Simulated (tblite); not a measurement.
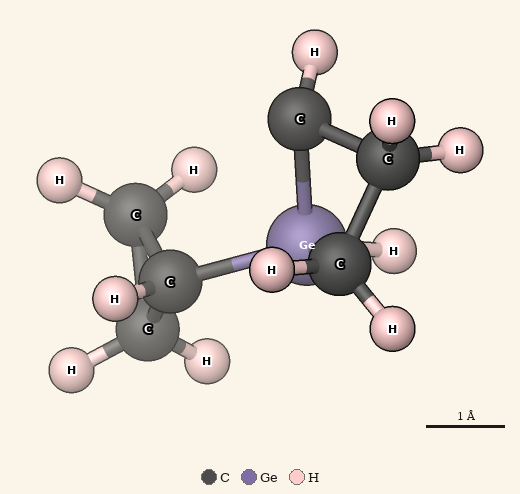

*The starting structure (ball-and-stick view, seen at a tilt). Sticks mark near contacts.*

Bond lengths as drawn: C–C 1.49 to 1.53 Å, C–Ge 1.92 to 1.95 Å, C–H 1.09 to 1.12 Å and Ge–H 1.51 Å.

## C6H11Ge: geometry relaxation

System: C6H11Ge, multiplicity 2.
Method: GFN2-xTB geometry optimisation, gas phase (tblite 0.8.0).

It belongs to a series of runs on one base structure; here: H removed from sp3 C.

Input:
```
{"job": {"kind": "relax", "xc": "GFN2-xTB", "basis": "xTB"}, "charge": 0, "multiplicity": 2}
C      1.332300     1.190900     0.166700
C      2.597900     0.539000    -0.271500
C      1.970100    -0.811900    -0.041500
Ge     0.361100    -0.142500    -0.881400
C     -1.311800    -0.523300    -0.011500
C     -2.573700    -0.822100    -0.754200
C     -2.335700     0.581900    -0.273900
H      1.120000     2.192500    -0.247900
H      2.844300     0.800200    -1.301000
H      3.435400     0.778800     0.412900
H      1.861900    -1.067200     1.026900
H      2.442400    -1.656300    -0.576100
H      0.371400     0.048700    -2.378500
H     -1.243200    -0.949400     0.991300
H     -2.598500    -1.048100    -1.821900
H     -3.369100    -1.349600    -0.159300
H     -2.124800     1.300000    -1.079900
H     -2.788600     0.944800     0.659600
```

The first line tells a small driver script what to run in tblite; the rest is the geometry in Å.

Launch command:
```bash
OMP_NUM_THREADS=1 python <driver script> task.json out
```

Output:
```
step      E/eV     max force
  0    -548.79847    3.793
  1    -549.24568    1.796
  2    -549.52944    1.820
  3    -549.77950    0.845
  4    -549.86644    0.688
  5    -549.94154    0.726
  6    -549.99153    0.804
  7    -550.04733    0.629
  8    -550.10273    0.732
  9    -550.15528    0.490
 10    -550.18771    0.548
 11    -550.21057    0.467
 12    -550.23177    0.357
 13    -550.25749    0.442
 14    -550.28313    0.390
 15    -550.30175    0.356
 16    -550.31458    0.267
 17    -550.32679    0.295
 18    -550.33975    0.349
 19    -550.34995    0.279
 20    -550.35607    0.189
 21    -550.36054    0.146
 22    -550.36514    0.140
 23    -550.36818    0.129
 24    -550.37043    0.119
 25    -550.37233    0.097
 26    -550.37474    0.126
 27    -550.37780    0.134
 28    -550.38096    0.111
 29    -550.38342    0.102
 30    -550.38534    0.094
 31    -550.38712    0.111
 32    -550.38864    0.093
 33    -550.38973    0.064
 34    -550.39057    0.073
 35    -550.39143    0.078
 36    -550.39238    0.093
 37    -550.39331    0.074
 38    -550.39406    0.080
 39    -550.39466    0.071
 40    -550.39529    0.062
 41    -550.39616    0.074
 42    -550.39746    0.084
 43    -550.39916    0.093
 44    -550.40076    0.075
 45    -550.40191    0.079
 46    -550.40294    0.086
 47    -550.40408    0.072
 48    -550.40512    0.091
 49    -550.40595    0.072
 50    -550.40672    0.073
 51    -550.40760    0.080
 52    -550.40835    0.080
 53    -550.40892    0.056
 54    -550.40932    0.045
 55    -550.40967    0.071
 56    -550.41008    0.062
 57    -550.41058    0.061
 58    -550.41088    0.033
 59    -550.41107    0.030
 60    -550.41129    0.041
 61    -550.41160    0.057
 62    -550.41198    0.054
 63    -550.41241    0.046
 64    -550.41286    0.044
 65    -550.41336    0.069
 66    -550.41390    0.075
 67    -550.41444    0.057
 68    -550.41497    0.061
 69    -550.41553    0.067
 70    -550.41622    0.097
 71    -550.41706    0.088
 72    -550.41796    0.061
 73    -550.41866    0.067
 74    -550.41931    0.074
 75    -550.41993    0.079
 76    -550.42054    0.060
 77    -550.42099    0.051
 78    -550.42139    0.044
 79    -550.42170    0.039
 80    -550.42200    0.043
 81    -550.42223    0.028
 82    -550.42237    0.025
 83    -550.42245    0.025
 84    -550.42252    0.021
 85    -550.42261    0.022
 86    -550.42273    0.024
 87    -550.42284    0.021
 88    -550.42292    0.020
 89    -550.42297    0.020
 90    -550.42304    0.020
 91    -550.42315    0.030
 92    -550.42329    0.031
 93    -550.42342    0.024
 94    -550.42353    0.023
 95    -550.42366    0.027
 96    -550.42384    0.034
 97    -550.42408    0.034
 98    -550.42433    0.040
 99    -550.42454    0.044
100    -550.42476    0.039
101    -550.42502    0.048
102    -550.42537    0.040
103    -550.42564    0.030
104    -550.42579    0.026
105    -550.42587    0.023
106    -550.42601    0.026
107    -550.42620    0.038
108    -550.42641    0.041
109    -550.42661    0.035
110    -550.42681    0.031
111    -550.42705    0.032
112    -550.42731    0.031
113    -550.42753    0.030
114    -550.42770    0.031
115    -550.42783    0.025
116    -550.42794    0.022
117    -550.42805    0.020
118    -550.42815    0.025
119    -550.42828    0.030
120    -550.42845    0.030
121    -550.42862    0.024
122    -550.42874    0.027
123    -550.42883    0.021
124    -550.42890    0.020
125    -550.42897    0.019
126    -550.42902    0.017
127    -550.42905    0.014
128    -550.42908    0.012
129    -550.42913    0.016
130    -550.42918    0.021
131    -550.42926    0.020
132    -550.42933    0.020
133    -550.42941    0.022
134    -550.42952    0.028
135    -550.42970    0.033
136    -550.42998    0.040
137    -550.43035    0.042
138    -550.43069    0.045
139    -550.43097    0.044
140    -550.43125    0.045
141    -550.43155    0.048
142    -550.43184    0.049
143    -550.43207    0.040
144    -550.43227    0.034
145    -550.43242    0.032
146    -550.43261    0.041
147    -550.43280    0.036
148    -550.43298    0.025
149    -550.43314    0.027
150    -550.43324    0.030
151    -550.43335    0.031
152    -550.43348    0.023
153    -550.43365    0.019
154    -550.43372    0.020
155    -550.43376    0.016
156    -550.43377    0.008
```

Trajectory as extended XYZ (Å, eV, eV/Å), 6 of the 157 frames kept, from step=0 to step=156:
```
18
Properties=species:S:1:pos:R:3:forces:R:3 step=0 energy=-548.79847
C     1.3323    1.1909    0.1667   -1.3800   2.7140  -2.2620
C     2.5979    0.5390   -0.2715    0.3490   0.3280   2.2660
C     1.9701   -0.8119   -0.0415    1.5590  -3.1250  -1.3970
Ge    0.3611   -0.1425   -0.8814   -0.7380  -0.4500   1.1700
C    -1.3118   -0.5233   -0.0115   -0.8340  -0.0410  -0.5980
C    -2.5737   -0.8221   -0.7542   -1.3890  -0.1860   1.0610
C    -2.3357    0.5819   -0.2739    0.2750  -0.4500   0.3080
H     1.1200    2.1925   -0.2479    0.7450   0.5460   0.9030
H     2.8443    0.8002   -1.3010    0.1960  -0.1570   0.0680
H     3.4354    0.7788    0.4129    0.0030  -0.1300  -0.5400
H     1.8619   -1.0672    1.0269    0.0360   0.2540  -0.6640
H     2.4424   -1.6563   -0.5761    0.4590   0.0380   0.5390
H     0.3714    0.0487   -2.3785   -0.0450   0.0040  -0.0610
H    -1.2432   -0.9494    0.9913   -0.0120   0.3850  -0.2650
H    -2.5985   -1.0481   -1.8219    0.1290   0.1890   0.4630
H    -3.3691   -1.3496   -0.1593    0.8730   0.2330  -0.8260
H    -2.1248    1.3000   -1.0799   -0.0200  -0.1450   0.7970
H    -2.7886    0.9448    0.6596   -0.2060  -0.0080  -0.9630
18
Properties=species:S:1:pos:R:3:forces:R:3 step=31 energy=-550.38712
C     1.4291    1.3619   -0.4282    0.0150   0.0790   0.0510
C     2.6737    0.5625   -0.2362    0.0480  -0.0130   0.0390
C     2.0924   -0.8610   -0.1755   -0.0360  -0.0690   0.0070
Ge    0.3178   -0.1623   -0.8266    0.1000   0.0180  -0.0440
C    -1.4244   -0.4227    0.0664   -0.0230  -0.0040   0.0180
C    -2.6310   -0.8043   -0.7340   -0.0360   0.0040   0.0050
C    -2.5035    0.5841   -0.2086    0.0220   0.0110   0.0130
H     1.3279    2.3556   -0.0225   -0.0310   0.0160  -0.0750
H     3.3470    0.6656   -1.0914    0.0400   0.0260  -0.0380
H     3.2494    0.8439    0.6506    0.0010   0.0110   0.0010
H     2.0446   -1.1979    0.8577   -0.0240  -0.0740  -0.0170
H     2.6398   -1.6010   -0.7558   -0.0200   0.0300   0.0180
H     0.0908   -0.3742   -2.3235   -0.0220   0.0090   0.0000
H    -1.3749   -0.7969    1.0798   -0.0050  -0.0420   0.0280
H    -2.5175   -0.9468   -1.7997    0.0470  -0.0150   0.0000
H    -3.3543   -1.4704   -0.2870   -0.0150   0.0160   0.0270
H    -2.2824    1.3700   -0.9167   -0.0390   0.0170  -0.0160
H    -3.1334    0.9001    0.6101   -0.0220  -0.0200  -0.0180
18
Properties=species:S:1:pos:R:3:forces:R:3 step=62 energy=-550.41198
C     1.4807    1.3841   -0.4558    0.0120   0.0470   0.0240
C     2.6718    0.5421   -0.1530    0.0280  -0.0080   0.0100
C     2.0633   -0.8739   -0.2141    0.0290  -0.0090  -0.0040
Ge    0.3131   -0.1016   -0.8249   -0.0430  -0.0130  -0.0210
C    -1.4184   -0.3828    0.1027   -0.0190   0.0090   0.0000
C    -2.6002   -0.8323   -0.7034    0.0270  -0.0130   0.0040
C    -2.5401    0.5679   -0.1983   -0.0170   0.0040  -0.0090
H     1.4811    2.4575   -0.3605   -0.0030  -0.0110   0.0080
H     3.4629    0.6778   -0.9004   -0.0170  -0.0040   0.0050
H     3.1325    0.7777    0.8130   -0.0230  -0.0040   0.0070
H     2.0319   -1.3442    0.7662   -0.0050   0.0020   0.0050
H     2.5931   -1.5433   -0.8870   -0.0050  -0.0060  -0.0050
H    -0.0031   -0.2827   -2.3096   -0.0030  -0.0090  -0.0390
H    -1.3601   -0.7485    1.1197    0.0190   0.0180  -0.0030
H    -2.4528   -0.9857   -1.7637   -0.0160  -0.0190  -0.0040
H    -3.3023   -1.5229   -0.2580    0.0220   0.0280   0.0120
H    -2.3614    1.3544   -0.9174    0.0150   0.0080  -0.0190
H    -3.2007    0.8626    0.6034    0.0000  -0.0190   0.0280
18
Properties=species:S:1:pos:R:3:forces:R:3 step=94 energy=-550.42353
C     1.5151    1.4002   -0.4864    0.0180  -0.0070   0.0060
C     2.6331    0.5118   -0.0593    0.0010   0.0010  -0.0140
C     2.0172   -0.8843   -0.2882   -0.0040   0.0090  -0.0180
Ge    0.3206   -0.0370   -0.9519   -0.0110   0.0110   0.0070
C    -1.3571   -0.3032    0.0634   -0.0080  -0.0060   0.0030
C    -2.5603   -0.8782   -0.6202   -0.0160   0.0020  -0.0050
C    -2.5481    0.5604   -0.2298   -0.0100  -0.0040  -0.0050
H     1.5670    2.4745   -0.4345   -0.0020   0.0140   0.0060
H     3.5353    0.6714   -0.6614   -0.0030   0.0010   0.0090
H     2.9326    0.6832    0.9807   -0.0020  -0.0110   0.0000
H     1.9207   -1.4550    0.6332    0.0050   0.0070  -0.0090
H     2.5846   -1.4850   -0.9941    0.0030  -0.0080  -0.0020
H    -0.0500   -0.1715   -2.4314    0.0140  -0.0070   0.0040
H    -1.2159   -0.5804    1.1006   -0.0010   0.0040   0.0080
H    -2.4848   -1.1130   -1.6730    0.0190   0.0000  -0.0020
H    -3.1878   -1.5640   -0.0704   -0.0090   0.0090   0.0190
H    -2.4664    1.2973   -1.0166    0.0100  -0.0120  -0.0010
H    -3.1647    0.8790    0.5982   -0.0040  -0.0020  -0.0060
18
Properties=species:S:1:pos:R:3:forces:R:3 step=125 energy=-550.42897
C     1.5314    1.4031   -0.4197   -0.0010  -0.0020  -0.0040
C     2.6375    0.4832   -0.0325    0.0080  -0.0110   0.0110
C     2.0233   -0.8913   -0.3689    0.0030  -0.0090  -0.0030
Ge    0.3119    0.0020   -0.9303    0.0020   0.0080   0.0010
C    -1.3669   -0.2394    0.0911   -0.0170   0.0020   0.0070
C    -2.5418   -0.9200   -0.5436    0.0100   0.0000   0.0040
C    -2.5740    0.5527   -0.3188    0.0020  -0.0010  -0.0030
H     1.5967    2.4737   -0.3217    0.0020   0.0070   0.0030
H     3.5598    0.6831   -0.5899   -0.0030  -0.0040   0.0010
H     2.9016    0.5762    1.0275    0.0060   0.0010  -0.0110
H     1.9724   -1.5553    0.4914   -0.0120   0.0150  -0.0030
H     2.5686   -1.4091   -1.1546   -0.0090   0.0020   0.0030
H    -0.0828   -0.0774   -2.4071    0.0000   0.0030  -0.0020
H    -1.2344   -0.3960    1.1545   -0.0070   0.0050  -0.0040
H    -2.4375   -1.2707   -1.5610   -0.0010  -0.0080   0.0040
H    -3.1646   -1.5512    0.0736    0.0110  -0.0060  -0.0090
H    -2.4914    1.1955   -1.1841    0.0050   0.0010   0.0000
H    -3.2185    0.9472    0.4530    0.0010  -0.0030   0.0050
18
Properties=species:S:1:pos:R:3:forces:R:3 step=156 energy=-550.43377
C     1.6031    1.4330   -0.3251    0.0020  -0.0020  -0.0010
C     2.6764    0.4351   -0.0555   -0.0010   0.0020   0.0030
C     1.9585   -0.8859   -0.4012    0.0000   0.0010   0.0000
Ge    0.2985    0.1332   -0.8930    0.0040   0.0030   0.0060
C    -1.3885   -0.1254    0.1095    0.0010  -0.0020  -0.0020
C    -2.4677   -0.9774   -0.4891    0.0020   0.0000   0.0000
C    -2.6503    0.4995   -0.4067    0.0010  -0.0020   0.0000
H     1.7213    2.4881   -0.1423    0.0000  -0.0030  -0.0010
H     3.5609    0.6044   -0.6802   -0.0010   0.0030   0.0010
H     3.0311    0.4693    0.9809   -0.0010  -0.0010  -0.0020
H     1.8674   -1.5464    0.4583    0.0010   0.0010  -0.0030
H     2.4529   -1.4400   -1.1954   -0.0030  -0.0030   0.0020
H    -0.0986    0.1466   -2.3711   -0.0020  -0.0010   0.0000
H    -1.2795   -0.1709    1.1859   -0.0010   0.0030  -0.0040
H    -2.2923   -1.4092   -1.4648   -0.0030   0.0020   0.0030
H    -3.0465   -1.6099    0.1678   -0.0020   0.0000  -0.0010
H    -2.5990    1.0651   -1.3268    0.0010   0.0000   0.0000
H    -3.3563    0.8972    0.3075    0.0010  -0.0030   0.0000
```

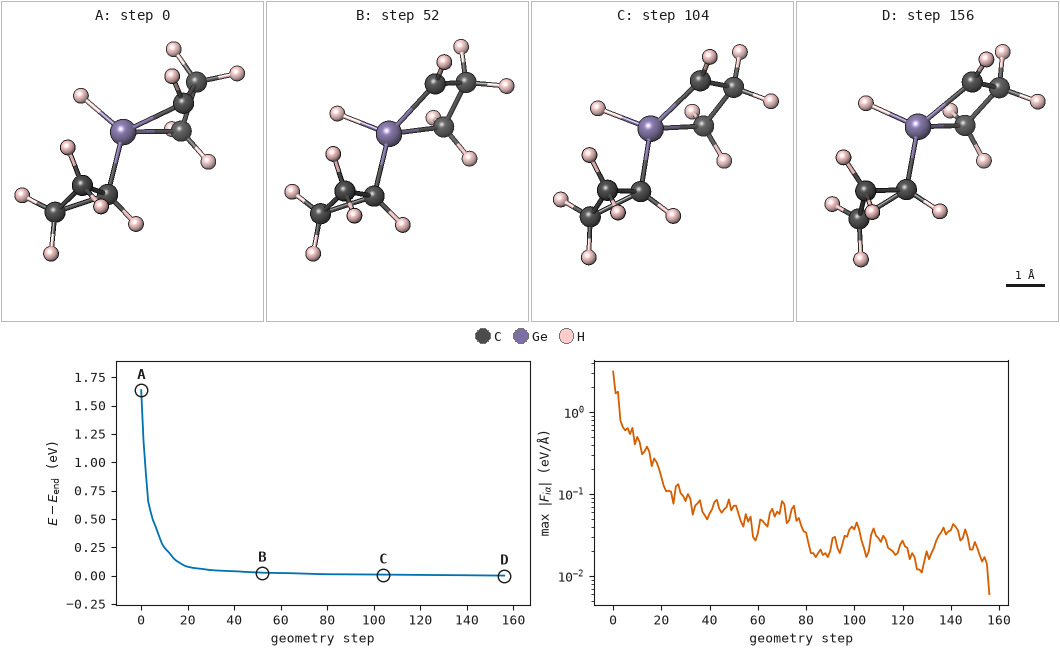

*Frames of the relaxation (ball-and-stick view, seen at a tilt) above the curves, on which the letters mark them (steps are counted from 0).*

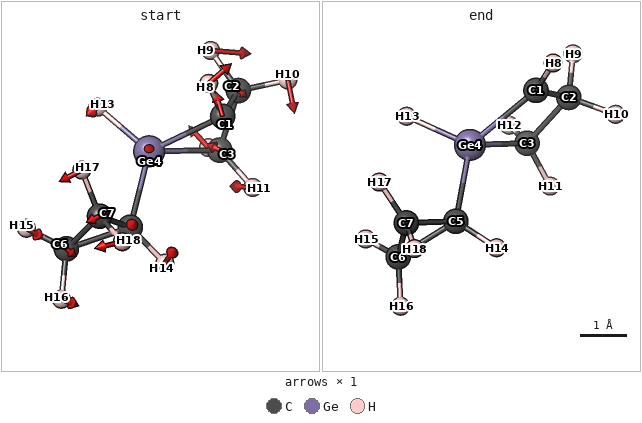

*Before (left) and after (right) the relaxation, at one scale (ball-and-stick view, seen at a tilt). The red arrows give the displacements, at true length.*

The largest move after the best rigid fit is that of H9, 0.98 Å. Largest moves by element: H 0.98 Å, C 0.60 Å, Ge 0.29 Å. Among the contacts that change: C3–Ge4 1.935 → 2.009 Å, Ge4–C5 1.924 → 1.979 Å, C6–H16 1.125 → 1.080 Å, C2–C3 1.507 → 1.543 Å. Among the angles that change: Ge4–C1–H8 108.8° → 141.7°, C5–Ge4–H13 118.7° → 105.6°, C1–Ge4–C5 108.9° → 121.1°. The energy falls by 1.635 eV in 156 geometry steps. Largest force component: 3.1 eV/Å at the start, 0.006 eV/Å at the end. (Atoms are counted from 1 in the order of the input.)

Key numbers:

- outcome: converged
- total energy: −550.4338 eV
- hardware: 1 CPU thread, shared host
- wall time: 0.94 s
- peak memory: 0.18 GiB

Hardware: one thread of Arm Neoverse V2. The machine was shared with other jobs.
